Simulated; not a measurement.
# Relaxation around Na on the Zn site in ZnO

Na on the Zn site in ZnO, a crystal with space group P6₃mc: charge state −1, in a supercell of 72 atoms whose total spin moment was set to 2 μB. The atoms were relaxed with PBE.

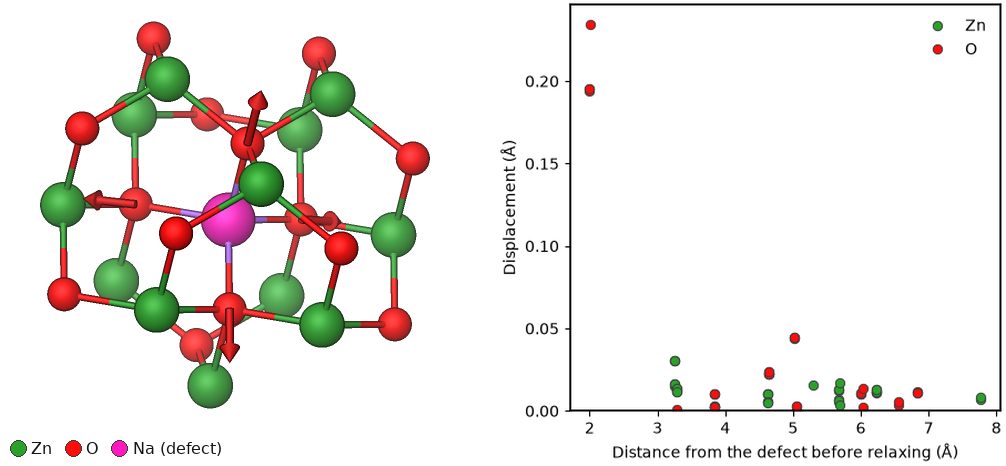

Left: the surroundings of the defect before relaxing, with arrows 6 times as long as the displacements. Right: how far each other atom moves.

The nearest neighbours of the Na atom are four O. Their distance from it grows from 2.00 to 2.21 Å on average. The largest displacement of another atom is 0.23 Å; beyond 4.9 Å, half the shortest distance between a defect and its periodic image, no atom moves by more than 0.05 Å.

Run time: 96 s on 4 threads of Arm Neoverse V2, shared host (relaxation of atoms, PBE, spin-polarised, NaZn35O36, 72 atoms, charge -1, k-mesh 1×1×1, cutoff 420 eV).
